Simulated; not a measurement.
# Molecular dynamics, with input and output: B2SiH4 (part 2 of 2)

B2SiH4; RKS BLYP-d3bj/def2-SVP. The geometry comes from this level: PBE0-D4/def2-TZVP.

Geometry of the input (Å):
```
B  -1.0786  -0.2806  -0.6772
B  0.2519  -0.8525  -0.9770
Si 0.3241  0.4084  0.6092
H  -2.1060  0.2205  -0.3853
H  1.3424  -1.2699  -1.1458
H  -0.4195  1.3291  1.5034
H  1.7469  0.3770  1.0269
```

Trajectory as extended XYZ, continued:
```
7
Properties=species:S:1:pos:R:3:forces:R:3 step=7 time_fs=3.5 energy=-9287.91664 temperature=520.9
B    -1.0955   -0.2822   -0.7100    0.5564  -0.2679  -0.1248
B     0.2242   -0.8798   -0.9757    1.4401  -0.0374  -0.1182
Si    0.3399    0.4187    0.6211    0.1593  -0.9122  -0.9827
H    -2.0892    0.1595   -0.3798   -1.4685   0.6333   0.3770
H     1.3940   -1.1158   -1.1652   -0.3549  -0.2417  -0.0271
H    -0.4490    1.2676    1.4655   -0.6084   0.7390   0.8208
H     1.7450    0.3691    1.0858    0.2760   0.0870   0.0550
7
Properties=species:S:1:pos:R:3:forces:R:3 step=9 time_fs=4.5 energy=-9287.93316 temperature=545.5
B    -1.0990   -0.2834   -0.7198   -0.1775   0.1053   0.1860
B     0.2185   -0.8878   -0.9756    1.7883   0.0441  -0.0811
Si    0.3446    0.4211    0.6239    0.0103  -0.8712  -0.9335
H    -2.1166    0.1563   -0.3698   -0.7874   0.3236   0.1412
H     1.4055   -1.0766   -1.1717   -0.5495  -0.2879  -0.0068
H    -0.4694    1.2648    1.4707   -0.4490   0.5753   0.6832
H     1.7511    0.3683    1.1042    0.1648   0.1109   0.0109
7
Properties=species:S:1:pos:R:3:forces:R:3 step=11 time_fs=5.5 energy=-9287.93274 temperature=544.6
B    -1.1028   -0.2845   -0.7295   -0.9536   0.4742   0.5205
B     0.2143   -0.8957   -0.9756    1.9650   0.1628  -0.0261
Si    0.3492    0.4231    0.6263   -0.2166  -0.7195  -0.7537
H    -2.1515    0.1561   -0.3586   -0.0074  -0.0115  -0.1401
H     1.4119   -1.0402   -1.1783   -0.6400  -0.3516   0.0010
H    -0.4941    1.2674    1.4824   -0.1797   0.3128   0.4400
H     1.7588    0.3685    1.1227    0.0323   0.1329  -0.0416
7
Properties=species:S:1:pos:R:3:forces:R:3 step=13 time_fs=6.5 energy=-9287.89946 temperature=493.6
B    -1.1073   -0.2852   -0.7386   -1.5003   0.7220   0.7875
B     0.2119   -0.9035   -0.9757    1.9152   0.3254   0.0556
Si    0.3538    0.4250    0.6285   -0.4707  -0.5311  -0.5236
H    -2.1865    0.1558   -0.3486    0.6346  -0.2722  -0.3804
H     1.4122   -1.0071   -1.1850   -0.6069  -0.4232  -0.0082
H    -0.5204    1.2731    1.4983    0.1257   0.0280   0.1651
H     1.7668    0.3701    1.1408   -0.0975   0.1511  -0.0961
7
Properties=species:S:1:pos:R:3:forces:R:3 step=15 time_fs=7.5 energy=-9287.84678 temperature=412.8
B    -1.1132   -0.2852   -0.7471   -1.7103   0.8079   0.9463
B     0.2112   -0.9110   -0.9756    1.6268   0.5284   0.1663
Si    0.3583    0.4266    0.6306   -0.7068  -0.3627  -0.3084
H    -2.2156    0.1531   -0.3422    1.0440  -0.4254  -0.5386
H     1.4067   -0.9780   -1.1917   -0.4517  -0.4917  -0.0364
H    -0.5456    1.2790    1.5158    0.4028  -0.2207  -0.0831
H     1.7739    0.3730    1.1580   -0.2047   0.1642  -0.1462
7
Properties=species:S:1:pos:R:3:forces:R:3 step=17 time_fs=8.5 energy=-9287.79758 temperature=337.2
B    -1.1206   -0.2845   -0.7548   -1.5852   0.7391   0.9925
B     0.2119   -0.9180   -0.9755    1.1337   0.7586   0.3012
Si    0.3624    0.4281    0.6325   -0.9008  -0.2434  -0.1452
H    -2.2348    0.1463   -0.3410    1.2112  -0.4739  -0.6061
H     1.3970   -0.9537   -1.1987   -0.1972  -0.5475  -0.0823
H    -0.5670    1.2828    1.5325    0.6146  -0.4049  -0.2736
H     1.7791    0.3776    1.1739   -0.2764   0.1719  -0.1865
7
Properties=species:S:1:pos:R:3:forces:R:3 step=19 time_fs=9.5 energy=-9287.76702 temperature=290.1
B    -1.1294   -0.2832   -0.7615   -1.1645   0.5410   0.9350
B     0.2136   -0.9243   -0.9750    0.5153   0.9970   0.4482
Si    0.3663    0.4295    0.6343   -1.0467  -0.1813  -0.0488
H    -2.2426    0.1350   -0.3454    1.1468  -0.4286  -0.5833
H     1.3855   -0.9346   -1.2066    0.1076  -0.5843  -0.1397
H    -0.5825    1.2829    1.5466    0.7474  -0.5182  -0.3977
H     1.7816    0.3838    1.1879   -0.3058   0.1743  -0.2137
7
Properties=species:S:1:pos:R:3:forces:R:3 step=20 time_fs=10.0 energy=-9287.75973 temperature=278.8
B    -1.1342   -0.2824   -0.7646   -0.8559   0.4019   0.8699
B     0.2147   -0.9272   -0.9747    0.1944   1.1133   0.5206
Si    0.3681    0.4302    0.6353   -1.1022  -0.1714  -0.0270
H    -2.2423    0.1278   -0.3498    1.0282  -0.3729  -0.5377
H     1.3799   -0.9271   -1.2110    0.2560  -0.5951  -0.1688
H    -0.5877    1.2811    1.5524    0.7839  -0.5496  -0.4353
H     1.7818    0.3875    1.1942   -0.3042   0.1738  -0.2218
7
Properties=species:S:1:pos:R:3:forces:R:3 step=22 time_fs=11.0 energy=-9287.75624 temperature=273.3
B    -1.1443   -0.2804   -0.7702   -0.0665   0.0611   0.6712
B     0.2169   -0.9321   -0.9736   -0.3905   1.3298   0.6489
Si    0.3715    0.4315    0.6371   -1.1799  -0.1916  -0.0355
H    -2.2348    0.1108   -0.3622    0.6171  -0.1997  -0.3780
H     1.3709   -0.9164   -1.2211    0.4906  -0.6038  -0.2164
H    -0.5923    1.2735    1.5606    0.7986  -0.5652  -0.4635
H     1.7800    0.3962    1.2051   -0.2693   0.1695  -0.2266
7
Properties=species:S:1:pos:R:3:forces:R:3 step=24 time_fs=12.0 energy=-9287.75562 temperature=272.2
B    -1.1545   -0.2784   -0.7751    0.8962  -0.3314   0.3969
B     0.2188   -0.9358   -0.9719   -0.8037   1.5149   0.7359
Si    0.3744    0.4328    0.6389   -1.2112  -0.2635  -0.1134
H    -2.2214    0.0920   -0.3782   -0.0013   0.0404  -0.1376
H     1.3665   -0.9115   -1.2333    0.5793  -0.6005  -0.2341
H    -0.5894    1.2605    1.5644    0.7370  -0.5216  -0.4302
H     1.7756    0.4065    1.2139   -0.1962   0.1617  -0.2175
7
Properties=species:S:1:pos:R:3:forces:R:3 step=26 time_fs=13.0 energy=-9287.74686 temperature=259.0
B    -1.1639   -0.2767   -0.7798    1.8869  -0.7130   0.0960
B     0.2200   -0.9382   -0.9696   -0.9776   1.6576   0.7655
Si    0.3769    0.4340    0.6407   -1.1882  -0.3871  -0.2611
H    -2.2082    0.0736   -0.3955   -0.7142   0.3013   0.1383
H     1.3675   -0.9123   -1.2476    0.4876  -0.5901  -0.2084
H    -0.5794    1.2426    1.5642    0.5982  -0.4197  -0.3332
H     1.7694    0.4183    1.2206   -0.0926   0.1510  -0.1972
7
Properties=species:S:1:pos:R:3:forces:R:3 step=28 time_fs=14.0 energy=-9287.73474 temperature=240.9
B    -1.1716   -0.2756   -0.7843    2.6448  -0.9904  -0.1400
B     0.2203   -0.9392   -0.9666   -0.9158   1.7461   0.7364
Si    0.3790    0.4350    0.6424   -1.0988  -0.5618  -0.4768
H    -2.2017    0.0580   -0.4115   -1.2858   0.5012   0.3596
H     1.3731   -0.9188   -1.2640    0.2441  -0.5725  -0.1391
H    -0.5638    1.2207    1.5608    0.3817  -0.2607  -0.1695
H     1.7623    0.4316    1.2254    0.0298   0.1382  -0.1706
7
Properties=species:S:1:pos:R:3:forces:R:3 step=30 time_fs=15.0 energy=-9287.73661 temperature=244.2
B    -1.1770   -0.2754   -0.7890    2.8863  -1.0768  -0.2153
B     0.2198   -0.9385   -0.9629   -0.6794   1.7698   0.6617
Si    0.3807    0.4359    0.6440   -0.9354  -0.7794  -0.7492
H    -2.2072    0.0472   -0.4242   -1.4462   0.5588   0.4298
H     1.3810   -0.9308   -1.2816   -0.0764  -0.5434  -0.0399
H    -0.5445    1.1963    1.5559    0.0964  -0.0530   0.0568
H     1.7555    0.4463    1.2286    0.1548   0.1240  -0.1440
7
Properties=species:S:1:pos:R:3:forces:R:3 step=31 time_fs=15.5 energy=-9287.74518 temperature=257.4
B    -1.1787   -0.2757   -0.7914    2.7719  -1.0395  -0.1809
B     0.2193   -0.9376   -0.9609   -0.5221   1.7559   0.6139
Si    0.3815    0.4362    0.6446   -0.8280  -0.8975  -0.8980
H    -2.2152    0.0437   -0.4290   -1.3312   0.5253   0.3961
H     1.3849   -0.9387   -1.2907   -0.2388  -0.5233   0.0146
H    -0.5343    1.1838    1.5534   -0.0640   0.0624   0.1872
H     1.7526    0.4541    1.2297    0.2122   0.1167  -0.1329
7
Properties=species:S:1:pos:R:3:forces:R:3 step=33 time_fs=16.5 energy=-9287.76826 temperature=293.0
B    -1.1804   -0.2769   -0.7963    2.1533  -0.8387  -0.0015
B     0.2180   -0.9346   -0.9564   -0.1816   1.6793   0.5108
Si    0.3828    0.4366    0.6457   -0.5807  -1.1267  -1.1886
H    -2.2401    0.0404   -0.4359   -0.7834   0.3641   0.2234
H     1.3905   -0.9583   -1.3085   -0.5234  -0.4711   0.1205
H    -0.5148    1.1594    1.5503   -0.3886   0.2910   0.4546
H     1.7484    0.4704    1.2309    0.3044   0.1020  -0.1192
7
Properties=species:S:1:pos:R:3:forces:R:3 step=35 time_fs=17.5 energy=-9287.78289 temperature=316.0
B    -1.1801   -0.2788   -0.8012    1.2615  -0.5526   0.2386
B     0.2165   -0.9302   -0.9514    0.1358   1.5486   0.4132
Si    0.3838    0.4366    0.6465   -0.3361  -1.2995  -1.4089
H    -2.2724    0.0406   -0.4408   -0.0399   0.1510  -0.0049
H     1.3913   -0.9825   -1.3252   -0.7153  -0.4055   0.2082
H    -0.4990    1.1378    1.5514   -0.6584   0.4706   0.6744
H     1.7471    0.4878    1.2309    0.3525   0.0874  -0.1205
7
Properties=species:S:1:pos:R:3:forces:R:3 step=37 time_fs=18.5 energy=-9287.78749 temperature=324.1
B    -1.1788   -0.2812   -0.8059    0.3790  -0.2705   0.4496
B     0.2152   -0.9243   -0.9460    0.3780   1.3821   0.3350
Si    0.3848    0.4362    0.6467   -0.1573  -1.3603  -1.4823
H    -2.3051    0.0423   -0.4457    0.6433  -0.0386  -0.2023
H     1.3852   -1.0105   -1.3400   -0.7899  -0.3328   0.2653
H    -0.4894    1.1207    1.5589   -0.7996   0.5474   0.7724
H     1.7491    0.5060    1.2298    0.3465   0.0727  -0.1376
7
Properties=species:S:1:pos:R:3:forces:R:3 step=39 time_fs=19.5 energy=-9287.79808 temperature=341.4
B    -1.1771   -0.2839   -0.8102   -0.3300  -0.0425   0.5882
B     0.2142   -0.9172   -0.9404    0.5116   1.2010   0.2855
Si    0.3857    0.4354    0.6464   -0.0848  -1.2825  -1.3652
H    -2.3319    0.0436   -0.4524    1.1286  -0.1681  -0.3282
H     1.3717   -1.0417   -1.3522   -0.7409  -0.2619   0.2840
H    -0.4874    1.1087    1.5737   -0.7718   0.4968   0.7031
H     1.7544    0.5249    1.2274    0.2872   0.0573  -0.1674
7
Properties=species:S:1:pos:R:3:forces:R:3 step=41 time_fs=20.5 energy=-9287.82657 temperature=386.1
B    -1.1756   -0.2866   -0.8140   -0.8060   0.1131   0.6480
B     0.2136   -0.9090   -0.9345    0.5222   1.0260   0.2692
Si    0.3866    0.4340    0.6457   -0.1120  -1.0859  -1.0768
H    -2.3480    0.0433   -0.4623    1.3804  -0.2301  -0.3777
H     1.3511   -1.0755   -1.3618   -0.5774  -0.2032   0.2611
H    -0.4926    1.1013    1.5952   -0.5935   0.3396   0.4793
H     1.7625    0.5444    1.2233    0.1863   0.0405  -0.2031
7
Properties=species:S:1:pos:R:3:forces:R:3 step=43 time_fs=21.5 energy=-9287.86964 temperature=453.2
B    -1.1749   -0.2892   -0.8172   -1.0340   0.1916   0.6355
B     0.2135   -0.8999   -0.9283    0.4200   0.8728   0.2836
Si    0.3874    0.4323    0.6445   -0.1941  -0.8242  -0.6885
H    -2.3510    0.0409   -0.4758    1.4012  -0.2267  -0.3577
H     1.3250   -1.1113   -1.3689   -0.3262  -0.1649   0.2002
H    -0.5035    1.0972    1.6212   -0.3292   0.1292   0.1635
H     1.7723    0.5643    1.2173    0.0622   0.0223  -0.2365
7
Properties=species:S:1:pos:R:3:forces:R:3 step=44 time_fs=22.0 energy=-9287.89265 temperature=489.0
B    -1.1748   -0.2905   -0.8186   -1.0514   0.2008   0.6036
B     0.2136   -0.8950   -0.9251    0.3385   0.8067   0.2986
Si    0.3878    0.4314    0.6439   -0.2389  -0.6874  -0.4837
H    -2.3475    0.0388   -0.4838    1.3245  -0.2005  -0.3232
H     1.3106   -1.1298   -1.3717   -0.1824  -0.1545   0.1595
H    -0.5103    1.0958    1.6351   -0.1882   0.0221  -0.0046
H     1.7775    0.5744    1.2135   -0.0021   0.0128  -0.2500
7
Properties=species:S:1:pos:R:3:forces:R:3 step=46 time_fs=23.0 energy=-9287.93193 temperature=550.5
B    -1.1755   -0.2929   -0.8210   -0.8825   0.1562   0.4887
B     0.2140   -0.8848   -0.9186    0.1565   0.6905   0.3296
Si    0.3886    0.4293    0.6425   -0.3108  -0.4294  -0.0965
H    -2.3312    0.0334   -0.5021    0.9863  -0.0959  -0.2063
H     1.2809   -1.1679   -1.3763    0.0995  -0.1462   0.0725
H    -0.5249    1.0927    1.6623    0.0743  -0.1690  -0.3212
H     1.7877    0.5946    1.2040   -0.1233  -0.0062  -0.2668
7
Properties=species:S:1:pos:R:3:forces:R:3 step=48 time_fs=24.0 energy=-9287.95029 temperature=579.8
B    -1.1769   -0.2951   -0.8230   -0.4434   0.0283   0.3097
B     0.2146   -0.8739   -0.9117    0.0186   0.5758   0.3355
Si    0.3892    0.4271    0.6410   -0.3429  -0.2134   0.2253
H    -2.3056    0.0271   -0.5224    0.3965   0.0808  -0.0296
H     1.2520   -1.2075   -1.3801    0.3113  -0.1374   0.0050
H    -0.5389    1.0881    1.6865    0.2817  -0.3103  -0.5790
H     1.7969    0.6147    1.1920   -0.2219  -0.0238  -0.2670
7
Properties=species:S:1:pos:R:3:forces:R:3 step=50 time_fs=25.0 energy=-9287.93889 temperature=563.5
B    -1.1787   -0.2973   -0.8247    0.1957  -0.1620   0.0894
B     0.2151   -0.8625   -0.9045   -0.0015   0.4273   0.2865
Si    0.3897    0.4248    0.6396   -0.3335  -0.0492   0.4620
H    -2.2764    0.0216   -0.5429   -0.3884   0.3161   0.1849
H     1.2260   -1.2484   -1.3839    0.3953  -0.0991  -0.0131
H    -0.5502    1.0806    1.7052    0.4198  -0.3947  -0.7604
H     1.8039    0.6346    1.1774   -0.2874  -0.0383  -0.2494
```

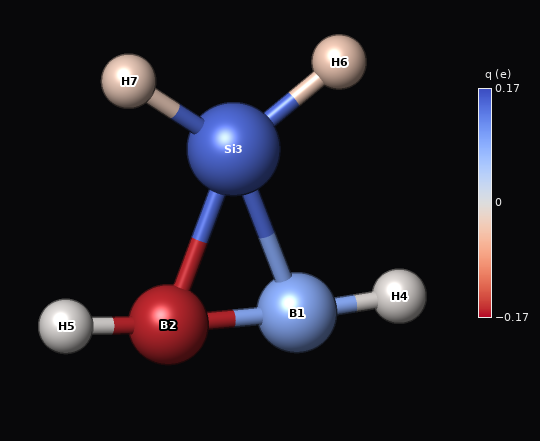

Mulliken charges, as the colour of each atom (ball-and-stick view, seen at a tilt; atoms are numbered from 1 in the order of the input). By element: B −0.16 to +0.08, Si +0.14 and H −0.03 to 0.00 e.

Key numbers:

| quantity | value |
| --- | --- |
| outcome | finished |
| mean temperature over the second half | 374 K |
| trajectory | 50 steps, 25 fs |
| ensemble | nvt_nose_hoover |
| temperature in the input | 700 K |
| time step | 0.5 fs |
| potential energy (last step) | −9287.9392 eV |
| mean-field energy (last step) | −9287.6726 eV |
| dispersion energy (last step) | −0.2666 eV |
| SCF solution under orbital rotations (last step) | stable |
| largest force (length of the vector) (last step) | 0.954 eV/Å |
| dipole moment (last step) | 1.23 D |
| hardware | 2 threads of Arm Neoverse V2, 23 GiB of memory available, shared host |
| wall time | 30 s (CPU time 56 s) |
| peak memory | 0.32 GiB |

Notes:

So short a trajectory is not equilibrated. The mean temperature stays far from the 700 K of the thermostat over the second half: the run isn't equilibrated.
